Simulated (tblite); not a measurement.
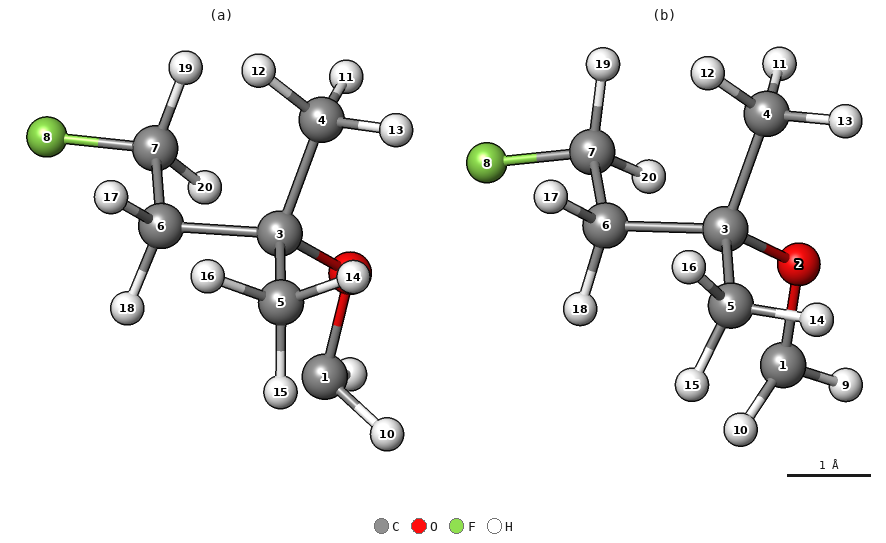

The structure of C$_{6}$H$_{12}$FO (multiplicity 2) before (left) and after (right) a relaxation, at one scale.

Style: ball-and-stick. Shown from a free direction.

Computed with GFN2-xTB geometry optimisation, gas phase in tblite 0.8.0. 

**Describe what moved and what it gained.**

After 91 geometry steps the energy has fallen by 106.0 kJ/mol. H10 moves most after the best rigid fit: 1.08 Å. Largest moves by element: H 1.08 Å, F 0.34 Å, C 0.24 Å, O 0.13 Å. Among the contacts that change: C1–H10 1.129 → 1.074 Å, C3–C6 1.496 → 1.542 Å, C4–H12 1.120 → 1.086 Å, O2–C3 1.389 → 1.423 Å. Bond angles that change, for instance: H9–C1–H10 103.6° → 120.4°, O2–C1–H10 105.6° → 120.7°, O2–C1–H9 104.6° → 112.7°. Among other motions, groups turn about C3–C5 by about 30°. The run took 0.66 s on 1 thread of Arm Neoverse V1, with other jobs on the host.
